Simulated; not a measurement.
## Geometry relaxation, with input and output: LaBi

System: LaBi (P4/mmm, 2 atoms in the cell).
Method: DFT, PBE, plane waves, PAW, no spin polarisation.

The structure was built on a prototype by a generator; it need not be a known phase. Figures and captions count atoms from 1; the log counts them from 0 in places.

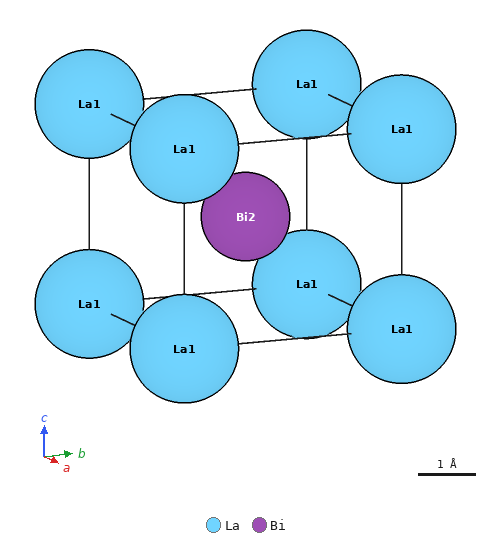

**Figure 1.** The input geometry (spheres-only view of the cell of the calculation, seen slightly off an axis; atoms are numbered from 1 in the order of the input).

## Key numbers

| quantity | value |
| --- | --- |
| outcome | converged |
| space group (tolerance 0.01 Å) | P4/mmm (123) |
| electrons treated | 26 |
| free energy | −18648.4205 eV |
| Fermi energy | 12.428 eV |
| gap on the k-point mesh | none (metallic) |
| pressure | 1.60 GPa |
| final volume | 63.24 Å³ |
| largest force (length of the vector) at the end | under 0.001 eV/Å |
| final cell | a = 4.192 Å, b = 4.192 Å, c = 3.598 Å, α = 90.00°, β = 90.00°, γ = 90.00° |
| hardware | 1 thread of AMD EPYC (Zen 3), 189 GiB of memory available, shared host |
| wall time | 15 s |
| peak memory | 0.39 GiB |

## Remarks

Settings chosen away from the usual ones: volume x 0.97, shape and atoms relaxed. These settings are looser than, or depart from, a standard set-up, so the numbers are not reference values for this system. Results for this metal are sensitive to the k-point mesh. Spin–orbit coupling is left out, which matters for Bi.

## Input
```yaml
crystal:
  lattice:
    - [4.1871731597, 0.0, 0.0]
    - [0.0, 4.1871731597, 0.0]
    - [0.0, 0.0, 3.6069960848]
  atoms:
    - { symbol: La, position: [0.0, 0.0, 0.0] }
    - { symbol: Bi, position: [0.5, 0.5, 0.5] }
basis:
  ecutwfc: 420
kpoints:
  mp_grid: { grid: [4, 4, 6] }
hamiltonian:
  xc: pbe
scf:
  occupations: { method: fermi_dirac, width: 0.15 }
output:
  forces: true
  stress: true
  eigenvalues: true
  write_density: true
  write_potential: true
  elf: true
  volumetric_format: npy
relax:
  adjacent_minimum: "off"
  f_tol: 0.01
  max_steps: 30
  cell: { stress_tol: 0.1, fix: [volume] }
```

Command:
```bash
dft run input.yaml --threads 1 --pin off --max-ram 2560MiB --backend cpu --events-out ev --progress --plain --runs-dir out
```

## What the program printed
```
Engine: dft, x86_64-unknown-linux-gnu
Pseudopotentials: kind: paw
Pseudopotential: La, paw, valence charge 11, recommended cutoff 420 eV (normal), La.paw
Pseudopotential: Bi, paw, valence charge 15, recommended cutoff 420 eV (normal), Bi.paw
Functional definition: PBE
  parameter kappa = 0.804
  parameter beta = 0.06672455060314922
  exchange = pbe_x(kappa = kappa, mu = beta*pi^2/3)
  correlation = pbe_c(beta = beta)
Crystal: 2 atoms, lattice volume = 63.239 Å³
Basis set: ecut = 420 eV, 1205 PW (Γ), exchange–correlation on 60×60×50 points (8 copies of the dense FFT grid, shifted against one another)
Bands: 17, of which v1, the nominal top of the filled ones, is band 13 counted from 1 (12 counted from 0)
Symmetry: 16 space group operations
Space group: P4/mmm (ITA 123), of the structure as read, at distance tolerance 4.0e-5 Å
k-points: 24 of 96
Non-local potential: La, projectors of the file, l = 0: 3, l = 1: 2, l = 2: 2, l = 3: 3
Non-local potential: Bi, projectors of the file, l = 0: 2, l = 1: 2, l = 2: 2, l = 3: 2
PAW form: soft (Blöchl's): semilocal exchange-correlation on the pseudo side does not see the compensation charge
PAW one-centre angular grid: La, 590 points (default); XC on 64 Gauss nodes
PAW one-centre angular grid: Bi, 590 points (default); XC on 64 Gauss nodes
Initial density: superposition of atomic densities (neutral atoms: chi_scale 0, normalization atom), corrected by the library's trained network
Initial wavefunctions: pseudopotential atomic-orbital guess
Functional: x = pbe(κ = 0.804, μ = 0.2195149727645171), c = pbe(β = 0.06672455060314922)
SCF iter   1: F=—  HF=-18648.423468 eV  |F-HF|=—  |Δ(HF+E_count)|=         —  Δρ=5.12e-3  dr2=3.28e-2  ethr=1.77e-3  ⟨swp⟩=4.1  Hψ=1686  notcnv=0
preconditioner: auto → Kerker (q_TF=auto, 2.353 Å⁻¹)  [metal: Δε(μ)=0.273 eV  Ē_g=16.092 eV  σ=0.150 eV  W_gap=0.39  n_scr=18 (ndim 8)  ℏωp=22.9 eV  f_vac=0.000  D(μ)=1.17/eV (n_scr^D=6)]
SCF iter   2: F=—  HF=-18648.421064 eV  |F-HF|=—  |Δ(HF+E_count)|=   2.40e-3  Δρ=3.05e-3  dr2=1.06e-2  ethr=1.26e-4  ⟨swp⟩=1.4  Hψ=651  notcnv=0
SCF iter   3: F=—  HF=-18648.420264 eV  |F-HF|=—  |Δ(HF+E_count)|=   8.00e-4  Δρ=5.89e-4  dr2=2.62e-4  ethr=4.08e-5  ⟨swp⟩=2.0  Hψ=572  notcnv=0
SCF iter   4: F=—  HF=-18648.420300 eV  |F-HF|=—  |Δ(HF+E_count)|=   3.65e-5  Δρ=1.87e-4  dr2=1.89e-5  ethr=1.01e-6  ⟨swp⟩=2.0  Hψ=706  notcnv=0
SCF iter   5: F=—  HF=-18648.420351 eV  |F-HF|=—  |Δ(HF+E_count)|=   5.09e-5  Δρ=3.50e-5  dr2=8.68e-7  ethr=7.25e-8  ⟨swp⟩=2.2  Hψ=570  notcnv=0
SCF iter   6: F=-18648.420351 eV  HF=-18648.420351 eV  |F-HF|=9.85e-9  |Δ(HF+E_count)|=   2.64e-7  Δρ=6.26e-6  dr2=4.58e-8  ethr=3.85e-10  ⟨swp⟩=9.8  Hψ=3511  notcnv=0
SCF 1 converged in 6 iterations: F = -18648.420351 eV  dr2 = 4.58e-8
  Residual-converged pass: ⟨swp⟩=1.0  Hψ=504  notcnv=0  max |occ|·‖R‖ = 7.0e-9 eV (tolerance 1.0e-8 eV)  dr2=4.58e-8  dr2_onsite=2.55e-9  max |Δocc| = 8.5e-11
  greatest PAW one-centre occupation: 0.987 electrons in one spin orbital (limit 2), on the Bi atom at site 1 (counted from 0), in its partial waves of l = 2
relax step   1: F+E_penalty+E_count = -18648.42035138 eV  Δ(F+E_penalty+E_count) = +0.000e0 eV  max|allowed force component| = 4.378e-29 eV/Å  Δτ_max = 0.0000 Å  P = +1.620 GPa  Ω = 63.239 Å³  fix = [volume]  reactions: volume +1.620 GPa  (6 SCF iters, dr2 threshold 1.00e-7 eV, accepted)
Basis set: ecut = 420 eV, 1209 PW (Γ), exchange–correlation on 60×60×50 points (8 copies of the dense FFT grid, shifted against one another)
Initial density: handed on by an earlier stage of this run
Initial wavefunctions: those handed on with the density
iter 1 solved again at ethr=8.01e-7 eV; its pass at ethr=3.10e-3 eV (dr2=2.08e-4 eV) is discarded
SCF iter   1: F=—  HF=-18648.420555 eV  |F-HF|=—  |Δ(HF+E_count)|=         —  Δρ=3.37e-4  dr2=1.81e-4  ethr=8.01e-7  ⟨swp⟩=2.7  Hψ=3001  notcnv=0
preconditioner: auto → Kerker (q_TF=auto, 2.353 Å⁻¹)  [metal: Δε(μ)=0.111 eV  Ē_g=16.107 eV  σ=0.150 eV  W_gap=0.18  n_scr=18 (ndim 8)  ℏωp=22.9 eV  f_vac=0.000  D(μ)=1.21/eV (n_scr^D=6)]
SCF iter   2: F=—  HF=-18648.420526 eV  |F-HF|=—  |Δ(HF+E_count)|=   2.93e-5  Δρ=1.94e-4  dr2=5.81e-5  ethr=6.97e-7  ⟨swp⟩=1.6  Hψ=491  notcnv=0
SCF iter   3: F=—  HF=-18648.420522 eV  |F-HF|=—  |Δ(HF+E_count)|=   4.11e-6  Δρ=3.76e-5  dr2=2.07e-6  ethr=2.24e-7  ⟨swp⟩=2.0  Hψ=578  notcnv=0
SCF iter   4: F=—  HF=-18648.420521 eV  |F-HF|=—  |Δ(HF+E_count)|=   4.56e-7  Δρ=1.28e-5  dr2=1.33e-7  ethr=7.95e-9  ⟨swp⟩=2.0  Hψ=646  notcnv=0
SCF iter   5: F=-18648.420521 eV  HF=-18648.420521 eV  |F-HF|=5.93e-10  |Δ(HF+E_count)|=  9.20e-10  Δρ=3.06e-6  dr2=7.26e-9  ethr=3.52e-10  ⟨swp⟩=8.3  Hψ=2868  notcnv=0
SCF 2 converged in 5 iterations: F = -18648.420521 eV  dr2 = 7.26e-9
relax step   2: F+E_penalty+E_count = -18648.42052130 eV  Δ(F+E_penalty+E_count) = -1.699e-4 eV  max|allowed force component| = 5.049e-29 eV/Å  Δτ_max = 0.0000 Å  P = +1.597 GPa  Ω = 63.239 Å³  energy of the carried Pulay correction = -3.682e-7 eV  fix = [volume]  reactions: volume +1.597 GPa  (5 SCF iters, dr2 threshold 9.16e-8 eV, accepted)
Initial wavefunctions: pseudopotential atomic-orbital guess (no wavefunctions were taken with the density)
iter 1 solved again at ethr=1.54e-7 eV; its pass at ethr=3.10e-3 eV (dr2=4.02e-5 eV) is discarded
SCF iter   1: F=—  HF=-18648.420510 eV  |F-HF|=—  |Δ(HF+E_count)|=         —  Δρ=1.08e-5  dr2=9.78e-9  ethr=1.54e-7  ⟨swp⟩=3.8  Hψ=3163  notcnv=0
eigensolver tolerance schedule: the retry pair's looser diagonalisation over-reported the residual by 4103.58 of it (diagonalisation noise at 0.26 of the residual, at the tolerance the schedule requests for it); recorded, not acted on — ethr = c·dr2/N_el stays at c = 1.0e-1
preconditioner: auto → Kerker (q_TF=auto, 2.353 Å⁻¹)  [metal: Δε(μ)=0.110 eV  Ē_g=16.110 eV  σ=0.150 eV  W_gap=0.18  n_scr=18 (ndim 8)  ℏωp=22.9 eV  f_vac=0.000  D(μ)=1.21/eV (n_scr^D=6)]
SCF iter   2: F=—  HF=-18648.420521 eV  |F-HF|=—  |Δ(HF+E_count)|=   1.07e-5  Δρ=5.58e-6  dr2=3.59e-9  ethr=3.76e-11  ⟨swp⟩=3.5  Hψ=1115  notcnv=0
SCF iter   3: F=—  HF=-18648.420521 eV  |F-HF|=—  |Δ(HF+E_count)|=   1.16e-7  Δρ=7.77e-7  dr2=3.98e-10  ethr=1.38e-11  ⟨swp⟩=2.0  Hψ=518  notcnv=0
SCF iter   4: F=—  HF=-18648.420521 eV  |F-HF|=—  |Δ(HF+E_count)|=  5.38e-10  Δρ=5.29e-7  dr2=1.03e-10  ethr=1.53e-12  ⟨swp⟩=2.4  Hψ=690  notcnv=0
SCF iter   5: F=-18648.420521 eV  HF=-18648.420521 eV  |F-HF|=2.18e-11  |Δ(HF+E_count)|=  6.04e-10  Δρ=1.04e-7  dr2=4.50e-12  ethr=1.00e-12  ⟨swp⟩=6.3  Hψ=2164  notcnv=0
SCF 3 converged in 5 iterations: F = -18648.420521 eV  dr2 = 4.50e-12
relax step   3: F+E_penalty+E_count = -18648.42052112 eV  Δ(F+E_penalty+E_count) = +1.826e-7 eV  max|allowed force component| = 1.010e-28 eV/Å  Δτ_max = 0.0000 Å  P = +1.597 GPa  Ω = 63.239 Å³  fix = [volume]  reactions: volume +1.597 GPa  stress off target by 4.29e-2 GPa on what of the cell is left free  SCF on the basis re-selected at this cell (its energy is not comparable with the rows above)  (5 SCF iters)
```

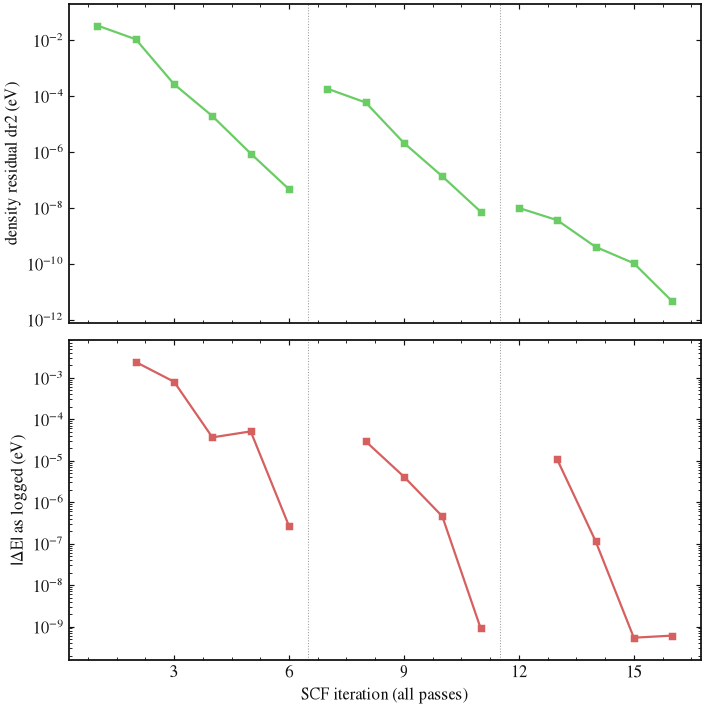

**Figure 2.** Convergence of the self-consistent field: density residual dr2 and size of the energy change against the SCF iteration. The dotted lines part the SCF passes of the relaxation: geometry steps, rejected trials and re-solves on a re-selected basis. The passes take 6, 5 and 5 iterations.

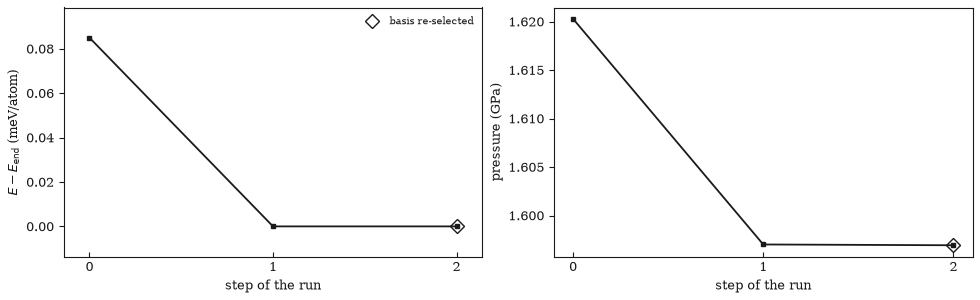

**Figure 3.** Progress of the relaxation, step by step (the first geometry is step 0 here and step 1 in the log). After 1 geometry step the energy has fallen by 0.1 meV per atom. All forces vanish by symmetry, so only the cell relaxes. Pressure: 1.62 GPa at the start and 1.60 GPa at the end. The atoms keep their places relative to the cell (all moves are under 0.005 Å). Among the contacts that change: La1–La1 3.607 → 3.598 Å. The space group stays P4/mmm (No. 123). A last SCF at the same geometry on a re-selected plane-wave basis shifts the energy by next to nothing (0.0 meV per atom). (Atoms are counted from 1 in the order of the input.)

```
basis re-selected at this cell: Δ(F+E_penalty+E_count) = +1.826e-7 eV, ΔP = -0.000 GPa vs the last step (what re-selecting the basis moved, of the pressure what is left beyond the Pulay correction that the steps carried, after the strain that the cell walked since its last selection, with what the two solves' SCF thresholds leave and, on support functions, any second-order correction that the steps lacked; it is no measure of the basis error at this ecutwfc). This SCF's stress stands 4.29e-2 GPa from its target on what of the cell is left free (relax.cell.stress_tol is 1.00e-1 GPa) and its largest allowed force component is 1.01e-28 eV/Å (relax.f_tol is 1.00e-2 eV/Å): within both
SCF converged after 5 iterations
Free energy (F): -18648.420521 eV
Harris-Foulkes:  -18648.420521 eV  (|F-HF|=2.18e-11)
Internal energy: -18648.325546 eV  (E = F + TS)
E sigma→0 (E₀):  -18648.373033 eV
Entropy (-TS):   -0.094975 eV (-47.488 meV/atom)
Fermi energy:    12.428218 eV
--- Per-component energies (eV) ---
  E_band       = -97.397788
  E_kinetic    = 497.040732
  E_local      = -1750.749845  (includes V_loc(G=0)·N_el)
  E_nonlocal   = 654.231139
  E_hartree    = 572.589479
  E_xc         = -290.705811
  E_vxc        = -292.271085  (∫ρ·V_xc dr)
  E_paw        = -16080.851894  (= ΣΔE_a)
  E_vpaw       = -350.827254  (= ΣTr[D̂ρ^β])
  E_aug_tail   = -0.000441  (compensation charges beyond the density's cutoff)
  E_ewald      = -2249.878904
  E_smearing   = -0.094975  (= −TS)
  E_closure    = 0.000000  (closes the sum)
  Σ components = -18648.420521   (vs F -18648.420521, Δ=0.00e0)
--- Forces (eV/Å), atoms counted from 1 ---
  atom   1  La     0.00000000    -0.00000000     0.00000000
  atom   2  Bi     0.00000000     0.00000000     0.00000000
  max |Σ_I F_I| component: 2.02e-28 eV/Å
--- Stress (GPa, compression-positive) ---
        1.618393       0.000000       0.000000
        0.000000       1.618393       0.000000
        0.000000       0.000000       1.554006
  P = ⅓ Tr σ = 1.5969 GPa (15.969 kbar)
--- Band table (eV; the first three rows and the last of 24) ---
  k-point 0: bands = ["-20.5794", "-9.8507", "-9.7743", "-9.7743", "-9.7458", "-9.7404", "-4.2142", "-4.2142", "-3.7956", "1.0154", "11.6168", "11.6401", "12.1274", "12.1274", "13.6619", "13.9999", "13.9999"]
  k-point 1: bands = ["-20.5532", "-9.8225", "-9.7857", "-9.7857", "-9.7447", "-9.7391", "-4.1746", "-4.1746", "-4.1134", "1.3482", "11.3335", "11.8051", "11.9553", "11.9553", "12.9818", "14.0031", "14.0031"]
  k-point 2: bands = ["-20.5000", "-9.8083", "-9.8083", "-9.7663", "-9.7424", "-9.7364", "-4.6750", "-4.0940", "-4.0940", "2.1087", "9.0896", "11.4887", "11.4887", "12.2917", "13.8763", "13.9477", "14.0749"]
  k-point 23: bands = ["-20.4388", "-9.8341", "-9.8341", "-9.7724", "-9.7199", "-9.6977", "-4.7173", "-4.2796", "-4.2796", "2.9628", "8.5161", "8.8633", "8.8633", "14.0512", "14.1212", "14.1212", "14.2622"]
--- Relaxed structure (2 steps of the walk, 2 accepted, 1 SCFs on fresh bases) ---
  F+E_penalty+E_count = -18648.42052112 eV   max|allowed force component| = 1.010e-28 eV/Å   (the final SCF, on the basis selected at the relaxed cell)
  cell:  # Å, volume = 63.2394 Å³
    - [4.192312395361314, 0.0, 0.0]
    - [0.0, 4.192312395361314, 0.0]
    - [0.0, 0.0, 3.5981580789220375]
  atoms:
    - { symbol: La, position: [1.437373341550872e-36, -1.79671667693859e-37, 0.0] }
    - { symbol: Bi, position: [0.5, 0.5, 0.5] }
```

## Trajectory as extended XYZ (Å, eV, eV/Å), 3 frames, from step=1 to step=3
```
2
Lattice="4.1872 0.0000 0.0000 0.0000 4.1872 0.0000 0.0000 0.0000 3.6070" Properties=species:S:1:pos:R:3:forces:R:3 step=1 energy=-18648.42035 pressure_GPa=1.62
La    0.0000    0.0000    0.0000    0.0000   0.0000   0.0000
Bi    2.0936    2.0936    1.8035    0.0000   0.0000   0.0000
2
Lattice="4.1923 0.0000 0.0000 0.0000 4.1923 0.0000 0.0000 0.0000 3.5982" Properties=species:S:1:pos:R:3:forces:R:3 step=2 energy=-18648.42052 pressure_GPa=1.60
La    0.0000    0.0000    0.0000    0.0000   0.0000   0.0000
Bi    2.0962    2.0962    1.7991    0.0000   0.0000   0.0000
2
Lattice="4.1923 0.0000 0.0000 0.0000 4.1923 0.0000 0.0000 0.0000 3.5982" Properties=species:S:1:pos:R:3:forces:R:3 step=3 energy=-18648.42052 pressure_GPa=1.60
La    0.0000    0.0000    0.0000    0.0000   0.0000   0.0000
Bi    2.0962    2.0962    1.7991    0.0000   0.0000   0.0000
```
